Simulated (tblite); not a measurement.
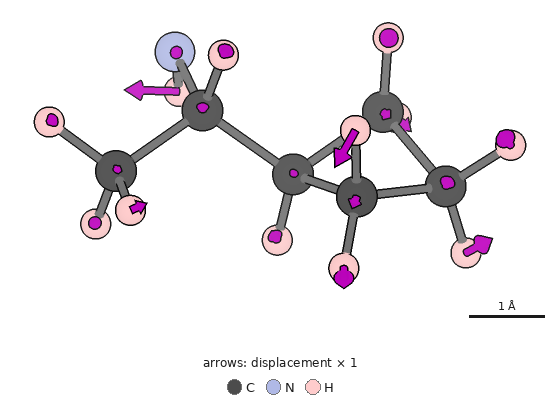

A relaxation of C$_{6}$H$_{12}$N (multiplicity 2). The starting structure is drawn; purple arrows show the displacements, at their true length. The two geometries are superimposed by the best rigid fit.

A ball-and-stick model, seen from a free direction.

All numbers below come from GFN2-xTB geometry optimisation, gas phase in tblite 0.8.0. 

**Which element moves most?**

Hydrogen: up to 0.78 Å, against 0.24 Å for carbon.

**What did the optimiser do to the structure, and how much energy did it gain?**

The energy falls by 0.747 eV in 94 geometry steps. An H atom moves most after the best rigid fit: 0.78 Å. Largest moves by element: H 0.78 Å, C 0.24 Å, N 0.17 Å. Some distances before and after: C–C 1.516 → 1.566 Å, C–C 1.488 → 1.532 Å, C–H 1.127 → 1.088 Å, C–H 1.137 → 1.101 Å. Among the angles between lasting bonds that change: H–C–H 116.7° → 108.7°, C–C–H 108.0° → 115.9°, C–C–H 114.8° → 107.8°. Groups turn about C–N by about 55°. Cost: 0.55 s on 1 thread of Arm Neoverse V1, on a shared host.
